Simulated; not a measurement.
# 5-layer 1T-CaBr2 (AA) in a perpendicular field

Wanted: the out-of-plane response of the 5-layer 1T-CaBr2 (AA). A positive field points along +c.

Method: plane-wave DFT, PBE-D3(BJ), built-in PAW.

### Step 1. The starting structure

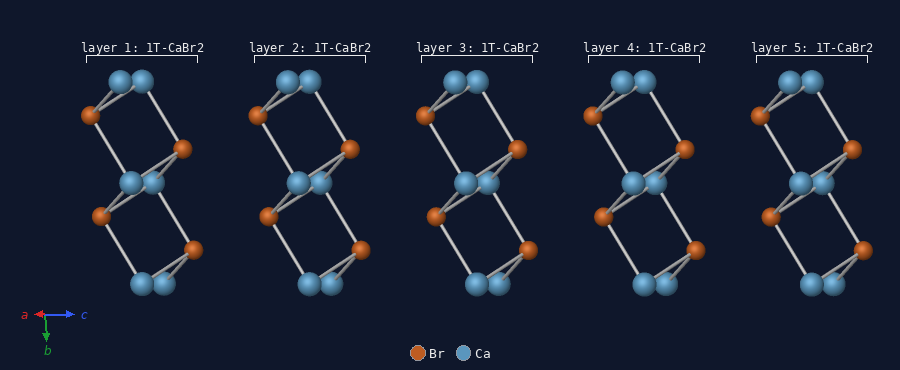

The starting structure, seen from the side, with the c axis across the page (bromine orange, calcium blue). 1×2×1 cells are drawn. Some periodic images of atoms are drawn too.

The cell holds 15 atoms: 10 Br and 5 Ca. Its edges and angles: a = 4.270 Å, b = 4.270 Å, c = 86.820 Å, α = 90.0°, β = 90.0°, γ = 120.0°. Regions: layer 1: 1T-CaBr2, 3 atoms (2 Br and 1 Ca); layer 2: 1T-CaBr2, 3 atoms (2 Br and 1 Ca); layer 3: 1T-CaBr2, 3 atoms (2 Br and 1 Ca); layer 4: 1T-CaBr2, 3 atoms (2 Br and 1 Ca); layer 5: 1T-CaBr2, 3 atoms (2 Br and 1 Ca). Vacuum lies along c.

### Step 2. Relaxing the slab

The starting cell is a guess, so the in-plane lattice and the atoms are relaxed first, with the slab cut off from its images along the normal.

input.yaml reads:

```yaml
crystal:
  lattice:
    - [4.27, 0.0, 0.0]
    - [-2.135, 3.6979284742, 0.0]
    - [0.0, 0.0, 86.8196252162]
  atoms:
    - { symbol: Br, position: [0.6666666667, 0.3333333333, 0.3392090202] }
    - { symbol: Ca, position: [0.0, 0.0, 0.3566240057] }
    - { symbol: Br, position: [0.3333333333, 0.6666666667, 0.3740389913] }
    - { symbol: Br, position: [0.6666666667, 0.3333333333, 0.4108970173] }
    - { symbol: Ca, position: [0.0, 0.0, 0.4283120029] }
    - { symbol: Br, position: [0.3333333333, 0.6666666667, 0.4457269885] }
    - { symbol: Br, position: [0.6666666667, 0.3333333333, 0.4825850144] }
    - { symbol: Ca, position: [0.0, 0.0, 0.5] }
    - { symbol: Br, position: [0.3333333333, 0.6666666667, 0.5174149856] }
    - { symbol: Br, position: [0.6666666667, 0.3333333333, 0.5542730115] }
    - { symbol: Ca, position: [0.0, 0.0, 0.5716879971] }
    - { symbol: Br, position: [0.3333333333, 0.6666666667, 0.5891029827] }
    - { symbol: Br, position: [0.6666666667, 0.3333333333, 0.6259610087] }
    - { symbol: Ca, position: [0.0, 0.0, 0.6433759943] }
    - { symbol: Br, position: [0.3333333333, 0.6666666667, 0.6607909798] }
  periodic: [true, true, false]
kpoints:
  mp_grid: { grid: [12, 12, 1] }
hamiltonian:
  xc: pbe
  dispersion: d3bj
scf:
  occupations: { method: fermi_dirac, width: 0.05 }
  convergence: { dr2_threshold: 1.0e-09 }
relax:
  f_tol: 0.004
  max_steps: 90
  cell: {}
output:
  write_potential: true
  write_density: true
  volumetric_format: npy
```

Command:

```
$ dft run input.yaml --threads 4 --pin off --max-ram 16384MiB --backend cpu --events-out ev --progress --plain --runs-dir out
```

Numbers of over 12 decimals in the logs are rounded to 6 here.

The program printed:

```text
Warning: relax.cell: scf.convergence.dr2_threshold = 1e-9 eV is looser than the 1.04318945089e-10 eV advised for a relaxation that steers and ends on the stress (1e-10 eV for each atom of the cell: 15, times the square of relax.cell.stress_2d_tol = 0.05 N/m over 37.9 Å (the atoms' height at the walk's start and 5 Å past either face), 1.319e-2 GPa, over a crystal's default 0.05). What an SCF threshold leaves in a stress goes as its square root, and in the free energy as the threshold itself, and one threshold admits the most on a small cell: [figures from the program's tests cut] Set scf.convergence.dr2_threshold to 1.04318945089e-10 eV or tighter. [rest of the remark cut]
Engine: dft, aarch64-unknown-linux-gnu
Pseudopotentials: kind: paw
Pseudopotential: Br, paw, valence charge 7, recommended cutoff 420 eV (normal), Br.paw
Pseudopotential: Ca, paw, valence charge 10, recommended cutoff 420 eV (normal), Ca.paw
Functional definition: PBE
  parameter kappa = 0.804
  parameter beta = 0.066725
  exchange = pbe_x(kappa = kappa, mu = beta*pi^2/3)
  correlation = pbe_c(beta = beta)
Crystal: 15 atoms, lattice volume = 1370.895 Å³
Basis set: ecut = 420 eV, 26685 PW (Γ), exchange–correlation on 60×60×1200 points (8 copies of the dense FFT grid, shifted against one another)
Bands: 75, of which v1, the nominal top of the filled ones, is band 60 counted from 1 (59 counted from 0)
Symmetry: 12 space group operations
Space group: P-3m1 (ITA 164), of the structure as read, at distance tolerance 1.1e-4 Å
k-points: 19 of 144
Non-local potential: Br, projectors of the file, l = 0: 2, l = 1: 2, l = 2: 2
Non-local potential: Ca, projectors of the file, l = 0: 3, l = 1: 2, l = 2: 2
PAW form: soft (Blöchl's): semilocal exchange-correlation on the pseudo side does not see the compensation charge
PAW one-centre angular grid: Br, 110 points (default); XC on 64 Gauss nodes
PAW one-centre angular grid: Ca, 110 points (default); XC on 64 Gauss nodes
Initial density: superposition of atomic densities (neutral atoms: chi_scale 0, normalization atom), corrected by the library's trained network
Initial wavefunctions: pseudopotential atomic-orbital guess
Functional: x = pbe(κ = 0.804, μ = 0.219515), c = pbe(β = 0.066725)
SCF iter   1: F=—  HF=-36950.333688 eV  |F-HF|=—  |Δ(HF+E_count)|=         —  Δρ=2.99e-4  dr2=2.68e-3  ethr=1.77e-3  ⟨swp⟩=24.4  Hψ=13538  notcnv=0  defer=11
preconditioner: auto → Resta (q_TF=auto, 1.818 Å⁻¹)  ε∞=1.8  [insulator: Δε(μ)=4.569 eV  Ē_g=9.830 eV  σ=0.050 eV  W_gap=1.00  n_scr=152 (ndim 8)  ℏωp=9.0 eV  f_vac=0.640  D(μ)=0.00/eV (n_scr^D=0)  ε∞_Penn≈1.8  vacuum switching on, ρ_ref=7.0e-3 e/Å³]
SCF iter   2: F=—  HF=-36950.340818 eV  |F-HF|=—  |Δ(HF+E_count)|=   7.13e-3  Δρ=1.67e-4  dr2=4.55e-4  ethr=2.23e-6  ⟨swp⟩=3.6  Hψ=4055  notcnv=0  defer=89
SCF iter   3: F=—  HF=-36950.341062 eV  |F-HF|=—  |Δ(HF+E_count)|=   2.44e-4  Δρ=7.44e-5  dr2=7.18e-5  ethr=3.79e-7  ⟨swp⟩=2.9  Hψ=2749  notcnv=0  defer=89
SCF iter   4: F=—  HF=-36950.341236 eV  |F-HF|=—  |Δ(HF+E_count)|=   1.74e-4  Δρ=1.67e-5  dr2=3.91e-6  ethr=5.98e-8  ⟨swp⟩=2.8  Hψ=2542  notcnv=0  defer=89
SCF iter   5: F=—  HF=-36950.340421 eV  |F-HF|=—  |Δ(HF+E_count)|=   8.15e-4  Δρ=5.32e-6  dr2=9.93e-7  ethr=3.26e-9  ⟨swp⟩=2.7  Hψ=2631  notcnv=0  defer=92
SCF iter   6: F=—  HF=-36950.340421 eV  |F-HF|=—  |Δ(HF+E_count)|=   2.83e-7  Δρ=1.82e-6  dr2=7.59e-8  ethr=8.28e-10  ⟨swp⟩=2.5  Hψ=2410  notcnv=0  defer=92
SCF iter   7: F=—  HF=-36950.340421 eV  |F-HF|=—  |Δ(HF+E_count)|=   9.12e-8  Δρ=4.93e-7  dr2=4.63e-9  ethr=6.33e-11  ⟨swp⟩=3.3  Hψ=2659  notcnv=0  defer=92
SCF iter   8: F=-36950.340421 eV  HF=-36950.340421 eV  |F-HF|=2.26e-10  |Δ(HF+E_count)|=   2.14e-8  Δρ=1.16e-7  dr2=2.66e-10  ethr=1.00e-12  ⟨swp⟩=10.5  Hψ=10379  notcnv=0
SCF 1 converged in 8 iterations: F = -36950.340421 eV  dr2 = 2.66e-10
  greatest PAW one-centre occupation: 0.995 electrons in one spin orbital (limit 2), on the Ca atom at site 13 (counted from 0), in its partial waves of l = 0
relax step   1: F+E_penalty+E_count = -36950.34042114 eV  Δ(F+E_penalty+E_count) = +0.000e0 eV  max|allowed force component| = 1.588e-1 eV/Å  Δτ_max = 0.0000 Å  P = -0.362 N/m  Ω = 1370.895 Å³  fix = [c, alpha, beta]  reactions: c -0.000 N/m  (8 SCF iters, accepted)
Crystal: 15 atoms, lattice volume = 1335.527 Å³
Basis set: ecut = 420 eV, 25929 PW (Γ), exchange–correlation on 60×60×1200 points (8 copies of the dense FFT grid, shifted against one another)
Initial density: handed on by an earlier stage of this run
Initial wavefunctions: those handed on with the density
iter 1 solved again at ethr=7.41e-5 eV; its pass at ethr=3.10e-3 eV (dr2=8.89e-2 eV) is discarded
SCF iter   1: F=—  HF=-36950.359760 eV  |F-HF|=—  |Δ(HF+E_count)|=         —  Δρ=1.82e-3  dr2=8.02e-2  ethr=7.41e-5  ⟨swp⟩=4.1  Hψ=10270  notcnv=0  defer=1
preconditioner: auto → Resta (q_TF=auto, 1.826 Å⁻¹)  ε∞=1.9  [insulator: Δε(μ)=4.427 eV  Ē_g=9.842 eV  σ=0.050 eV  W_gap=1.00  n_scr=152 (ndim 8)  ℏωp=9.1 eV  f_vac=0.639  D(μ)=0.00/eV (n_scr^D=0)  ε∞_Penn≈1.9  vacuum switching on, ρ_ref=7.0e-3 e/Å³]
SCF iter   2: F=—  HF=-36950.347712 eV  |F-HF|=—  |Δ(HF+E_count)|=   1.20e-2  Δρ=8.83e-4  dr2=9.50e-3  ethr=6.68e-5  ⟨swp⟩=3.6  Hψ=2442  notcnv=0  defer=6
SCF iter   3: F=—  HF=-36950.348694 eV  |F-HF|=—  |Δ(HF+E_count)|=   9.82e-4  Δρ=3.47e-4  dr2=1.85e-3  ethr=7.92e-6  ⟨swp⟩=2.5  Hψ=2591  notcnv=0  defer=20
SCF iter   4: F=—  HF=-36950.349168 eV  |F-HF|=—  |Δ(HF+E_count)|=   4.74e-4  Δρ=5.50e-5  dr2=5.90e-5  ethr=1.54e-6  ⟨swp⟩=2.3  Hψ=2425  notcnv=0  defer=20
SCF iter   5: F=—  HF=-36950.349181 eV  |F-HF|=—  |Δ(HF+E_count)|=   1.28e-5  Δρ=2.43e-5  dr2=1.47e-5  ethr=4.91e-8  ⟨swp⟩=2.8  Hψ=2822  notcnv=0  defer=20
SCF iter   6: F=—  HF=-36950.349179 eV  |F-HF|=—  |Δ(HF+E_count)|=   1.54e-6  Δρ=7.57e-6  dr2=1.09e-6  ethr=1.23e-8  ⟨swp⟩=2.4  Hψ=2192  notcnv=0  defer=20
SCF iter   7: F=—  HF=-36950.348364 eV  |F-HF|=—  |Δ(HF+E_count)|=   8.16e-4  Δρ=1.56e-6  dr2=5.27e-8  ethr=9.07e-10  ⟨swp⟩=3.1  Hψ=2827  notcnv=0  defer=20
SCF iter   8: F=—  HF=-36950.348364 eV  |F-HF|=—  |Δ(HF+E_count)|=   4.85e-8  Δρ=4.08e-7  dr2=6.04e-9  ethr=4.39e-11  ⟨swp⟩=2.8  Hψ=2720  notcnv=0  defer=20
SCF iter   9: F=-36950.348364 eV  HF=-36950.348364 eV  |F-HF|=5.24e-10  |Δ(HF+E_count)|=   1.99e-9  Δρ=1.12e-7  dr2=4.14e-10  ethr=1.00e-12  ⟨swp⟩=10.8  Hψ=10380  notcnv=0
SCF 2 converged in 9 iterations: F = -36950.348364 eV  dr2 = 4.14e-10
  greatest PAW one-centre occupation: 0.995 electrons in one spin orbital (limit 2), on the Ca atom at site 7 (counted from 0), in its partial waves of l = 0
[...]
relax step   5: F+E_penalty+E_count = -36950.39091379 eV  Δ(F+E_penalty+E_count) = -2.267e-4 eV  max|allowed force component| = 6.846e-3 eV/Å  Δτ_max = 0.0176 Å  P = +0.016 N/m  Ω = 1335.987 Å³  energy of the carried Pulay correction = +7.030e-4 eV  fix = [c, alpha, beta]  reactions: c +0.000 N/m  (7 SCF iters, accepted)
[...]
relax step   6: F+E_penalty+E_count = -36950.39104911 eV  Δ(F+E_penalty+E_count) = -1.353e-4 eV  max|allowed force component| = 3.590e-3 eV/Å  Δτ_max = 0.0139 Å  P = +0.033 N/m  Ω = 1335.025 Å³  energy of the carried Pulay correction = +7.226e-4 eV  fix = [c, alpha, beta]  reactions: c +0.000 N/m  (7 SCF iters, accepted)
[...]
relax step   7: F+E_penalty+E_count = -36950.39114470 eV  Δ(F+E_penalty+E_count) = -9.559e-5 eV  max|allowed force component| = 1.279e-3 eV/Å  Δτ_max = 0.0221 Å  P = +0.010 N/m  Ω = 1334.675 Å³  energy of the carried Pulay correction = +7.298e-4 eV  fix = [c, alpha, beta]  reactions: c +0.000 N/m  (7 SCF iters, accepted)
[...]
relax step   8: F+E_penalty+E_count = -36950.39115113 eV  Δ(F+E_penalty+E_count) = -6.428e-6 eV  max|allowed force component| = 9.878e-4 eV/Å  Δτ_max = 0.0042 Å  P = +0.001 N/m  Ω = 1334.674 Å³  energy of the carried Pulay correction = +7.298e-4 eV  fix = [c, alpha, beta]  reactions: c +0.000 N/m  (6 SCF iters, accepted)
Initial wavefunctions: pseudopotential atomic-orbital guess (no wavefunctions were taken with the density)
iter 1 solved again at ethr=5.37e-7 eV; its pass at ethr=3.10e-3 eV (dr2=6.45e-4 eV) is discarded
SCF iter   1: F=—  HF=-36950.391171 eV  |F-HF|=—  |Δ(HF+E_count)|=         —  Δρ=1.21e-5  dr2=2.62e-7  ethr=5.37e-7  ⟨swp⟩=8.4  Hψ=19648  notcnv=0  defer=8
eigensolver tolerance schedule: the retry pair's looser diagonalisation over-reported the residual by 2460.14 of it (diagonalisation noise at 0.74 of the residual, at the tolerance the schedule requests for it); recorded, not acted on — ethr = c·dr2/N_el stays at c = 1.0e-1
preconditioner: auto → Resta (q_TF=auto, 1.826 Å⁻¹)  ε∞=1.9  [insulator: Δε(μ)=4.499 eV  Ē_g=9.842 eV  σ=0.050 eV  W_gap=1.00  n_scr=152 (ndim 8)  ℏωp=9.1 eV  f_vac=0.636  D(μ)=0.00/eV (n_scr^D=0)  ε∞_Penn≈1.9  vacuum switching on, ρ_ref=7.0e-3 e/Å³]
SCF iter   2: F=—  HF=-36950.390375 eV  |F-HF|=—  |Δ(HF+E_count)|=   7.96e-4  Δρ=5.84e-6  dr2=5.80e-8  ethr=2.18e-10  ⟨swp⟩=4.6  Hψ=4877  notcnv=0  defer=8
SCF iter   3: F=—  HF=-36950.390375 eV  |F-HF|=—  |Δ(HF+E_count)|=   1.93e-7  Δρ=9.13e-7  dr2=4.06e-9  ethr=4.83e-11  ⟨swp⟩=2.0  Hψ=2531  notcnv=0  defer=8
SCF iter   4: F=-36950.390375 eV  HF=-36950.390375 eV  |F-HF|=3.06e-10  |Δ(HF+E_count)|=   1.59e-9  Δρ=2.82e-7  dr2=4.17e-10  ethr=1.00e-12  ⟨swp⟩=23.8  Hψ=13573  notcnv=0
SCF 9 converged in 4 iterations: F = -36950.390375 eV  dr2 = 4.17e-10
relax step   9: F+E_penalty+E_count = -36950.39037531 eV  Δ(F+E_penalty+E_count) = +7.758e-4 eV  max|allowed force component| = 9.807e-4 eV/Å  Δτ_max = 0.0000 Å  P = +0.004 N/m  Ω = 1334.674 Å³  fix = [c, alpha, beta]  reactions: c +0.000 N/m  stress off target by 4.33e-3 N/m on what of the cell is left free  SCF on the basis re-selected at this cell (its energy is not comparable with the rows above)  (4 SCF iters)
basis re-selected at this cell: Δ(F+E_penalty+E_count) = +7.758e-4 eV, ΔP = +0.003 N/m vs the last step (what re-selecting the basis moved, of the pressure what is left beyond the Pulay correction that the steps carried, after the strain that the cell walked since its last selection, with what the two solves' SCF thresholds leave and, on support functions, any second-order correction that the steps lacked; it is no m [...]
WARN: The output density's exchange-correlation potential varies sharply where the density is thin. Do not read a vacuum level from v_tot or v_xc, or from such a field of the output density. On a cell that repeats whose density bears no net charge and no dipole along the vacuum's axis use v_es (v_loc + v_h of the components); under efield.dipole_correction with no amplitude use v_es + v_field, which holds any externa [...]
SCF converged after 4 iterations
Free energy (F): -36950.390375 eV
Harris-Foulkes:  -36950.390375 eV  (|F-HF|=3.06e-10)
Internal energy: -36950.390375 eV  (E = F + TS)
E sigma→0 (E₀):  -36950.390375 eV
Fermi energy:    -5.007603 eV
--- Per-component energies (eV) ---
  E_band       = -2194.568110
  E_kinetic    = 2729.369847
  E_local      = -972573.140604  (includes V_loc(G=0)·N_el)
  E_nonlocal   = 1021.140162
  E_hartree    = 484483.114946
  E_xc         = -3337.750222
  E_vxc        = -1899.761132  (∫ρ·V_xc dr)
  E_paw        = -26757.912999  (= ΣΔE_a)
  E_vpaw       = -438.409289  (= ΣTr[D̂ρ^β])
  E_aug_tail   = -0.000031  (compensation charges beyond the density's cutoff)
  E_ewald      = 477488.233225
  E_disp       = -3.444699  (pairwise vdW)
  E_smearing   = -0.000000  (= −TS)
  E_closure    = -0.000000  (closes the sum)
  Σ components = -36950.390375   (vs F -36950.390375, Δ=0.00e0)
--- Forces (eV/Å), atoms counted from 1 ---
  atom   1  Br     0.00000000     0.00000000     0.00009223
  atom   2  Ca     0.00000000    -0.00000000    -0.00076171
  atom   3  Br    -0.00000000    -0.00000000     0.00038369
  atom   4  Br     0.00000000     0.00000000    -0.00045541
  atom   5  Ca     0.00000000     0.00000000     0.00087511
  atom   6  Br    -0.00000000    -0.00000000    -0.00007249
  atom   7  Br     0.00000000     0.00000000     0.00098071
  atom   8  Ca     0.00000000     0.00000000     0.00000000
  atom   9  Br    -0.00000000    -0.00000000    -0.00098071
  atom  10  Br    -0.00000000     0.00000000     0.00007249
  atom  11  Ca    -0.00000000    -0.00000000    -0.00087511
  atom  12  Br     0.00000000    -0.00000000     0.00045541
  atom  13  Br    -0.00000000     0.00000000    -0.00038369
  atom  14  Ca     0.00000000     0.00000000     0.00076171
  atom  15  Br     0.00000000    -0.00000000    -0.00009223
  max |Σ_I F_I| component: 1.85e-17 eV/Å
--- 2D stress c σ (N/m, compression-positive) ---
        0.004326       0.000000       0.000000
       -0.000000       0.004326       0.000000
        0.000000       0.000000       0.000000
  P = ½ c Tr σ = 0.0043 N/m
--- Band table (eV; the first three rows and the last of 19) ---
  k-point 0: bands = [... 56 lower, -7.5619, -7.5619, -7.4432, -7.2525, -2.4598, -2.3226, -2.1321, -1.9810, ... 11 higher]
  k-point 1: bands = [... 56 lower, -7.5933, -7.5640, -7.4009, -7.2673, -2.2463, -2.1410, -2.0293, -1.9783, ... 11 higher]
  k-point 2: bands = [... 56 lower, -7.6728, -7.5406, -7.4281, -7.3485, -2.2150, -2.1841, -2.1419, -2.0986, ... 11 higher]
  k-point 18: bands = [... 56 lower, -7.9980, -7.9980, -7.9254, -7.9254, -1.7063, -1.6417, -1.5560, -1.4734, ... 11 higher]
--- Relaxed structure (8 steps of the walk, 8 accepted, 1 SCFs on fresh bases) ---
  F+E_penalty+E_count = -36950.39037531 eV   max|allowed force component| = 9.807e-4 eV/Å   (the final SCF, on the basis selected at the relaxed cell)
  cell:  # Å, volume = 1334.6741 Å³
    - [4.213212, 0.0, 0.0]
    - [-2.106606, 3.648749, 0.0]
    - [0.0, 0.0, 86.8196252162]
  atoms:
    - { symbol: Br, position: [0.666667, 0.333333, 0.337861] }
    - { symbol: Ca, position: [0, 0, 0.356047] }
    - { symbol: Br, position: [0.333333, 0.666667, 0.374148] }
    - { symbol: Br, position: [0.666667, 0.333333, 0.410002] }
    - { symbol: Ca, position: [0, 0, 0.428078] }
    - { symbol: Br, position: [0.333333, 0.666667, 0.446155] }
    - { symbol: Br, position: [0.666667, 0.333333, 0.481922] }
    - { symbol: Ca, position: [0, 0, 0.5] }
    - { symbol: Br, position: [0.333333, 0.666667, 0.518078] }
    - { symbol: Br, position: [0.666667, 0.333333, 0.553845] }
    - { symbol: Ca, position: [0, 0, 0.571922] }
    - { symbol: Br, position: [0.333333, 0.666667, 0.589998] }
    - { symbol: Br, position: [0.666667, 0.333333, 0.625852] }
    - { symbol: Ca, position: [0, 0, 0.643953] }
    - { symbol: Br, position: [0.333333, 0.666667, 0.662139] }
```

The job ended after 5.2 min (4 threads of Arm Neoverse V1, shared host; peak memory 3.4 GiB).

Relaxation path:

| step | energy less that of the first step (eV) | largest force component (eV/Å) | volume (Å³) |
| --- | --- | --- | --- |
| 1 | 0.0000 | 0.1588 | 1370.90 |
| 2 | -0.0079 | 0.2232 | 1335.53 |
| 3 | -0.0455 | 0.0430 | 1346.19 |
| 4 | -0.0503 | 0.0040 | 1336.34 |
| 5 | -0.0505 | 0.0068 | 1335.99 |
| 6 | -0.0506 | 0.0036 | 1335.03 |
| 7 | -0.0507 | 0.0013 | 1334.68 |
| 8 | -0.0507 | 0.0010 | 1334.67 |
| 9* | -0.0500 | 0.0010 | 1334.67 |

Relaxation steps marked * repeat the geometry before them on a plane-wave basis chosen anew for their cell, so energy and pressure can jump there.

Forces are held to the 12 operations that the run works with; a distortion that breaks them can't arise in this run.

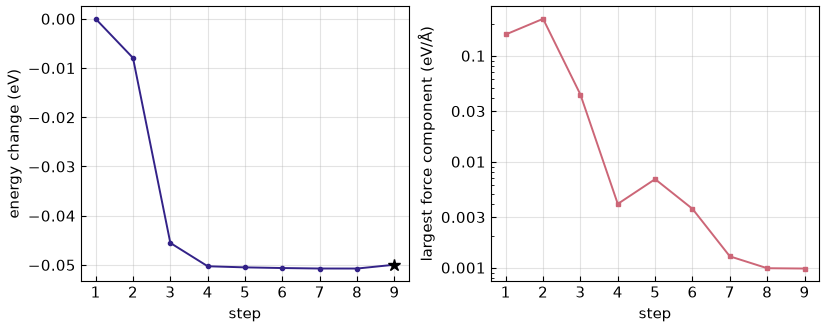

Energy and largest force along the relaxation. Stars mark steps on a basis chosen anew.

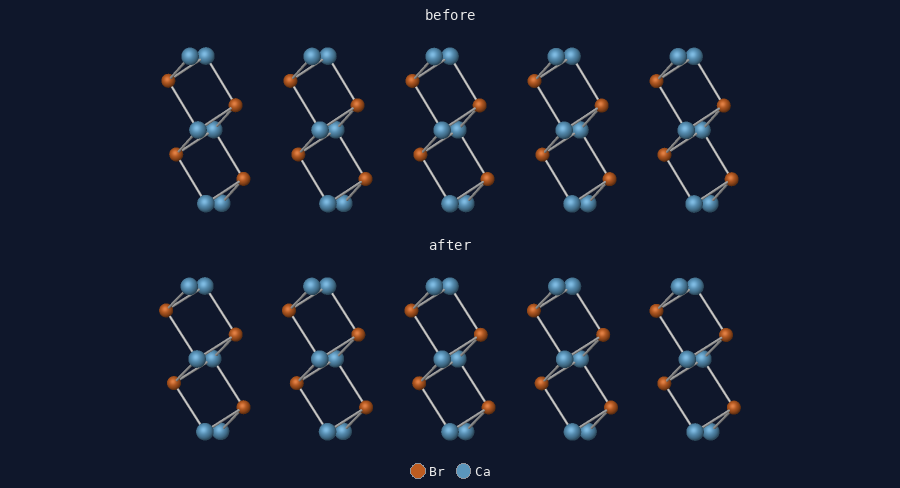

Before and after, at one scale.

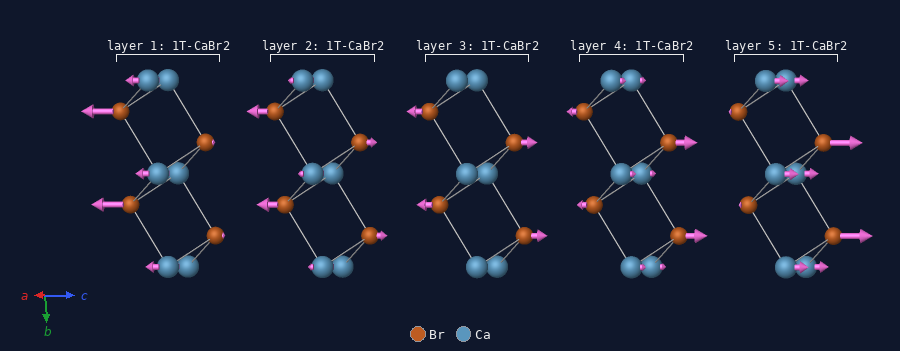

Displacements in the relaxation, exaggerated, measured against the changing cell; the longest in the cell stands for 0.12 Å. 1×2×1 cells are drawn. Some periodic images of atoms are drawn too.

| cell as run | before | after | change |
| --- | --- | --- | --- |
| a (Å) | 4.270 | 4.213 | -1.3 % |
| b (Å) | 4.270 | 4.213 | -1.3 % |

The atoms that moved most (Å, along periodic axes as changes of fractional coordinates times the final cell, across vacuum about the mean position):

| atom | dx | dy | dz | length |
| --- | --- | --- | --- | --- |
| Br1 | 0.000 | 0.000 | -0.117 | 0.117 |
| Br15 | 0.000 | 0.000 | 0.117 | 0.117 |
| Br12 | 0.000 | 0.000 | 0.078 | 0.078 |
| Br4 | 0.000 | 0.000 | -0.078 | 0.078 |
| Br9 | 0.000 | 0.000 | 0.058 | 0.058 |
| Br7 | 0.000 | 0.000 | -0.058 | 0.058 |
| Ca14 | 0.000 | 0.000 | 0.050 | 0.050 |
| Ca2 | 0.000 | 0.000 | -0.050 | 0.050 |

This step gave:

* gap on the k-mesh: 4.499 eV

The lattice constant a goes from 4.270 to 4.213 Å.

(Part 1 of 3 ends here.)

[Logs are printed without paths, hosts, clocks, repeated set-up lines and the standing remarks that a program may print on its own settings, such as how far it seeks lower states.]

[Hosts, paths, dates, database ids (printed as entryN), source tags and the programs' standing remarks are cut or masked in the printed files.]

[Maps of the electrostatic potential energy from the program leave out the sawtooth potential of an applied field or a dipole correction, so their vacuum need not be flat; planar profiles and work functions include it.]
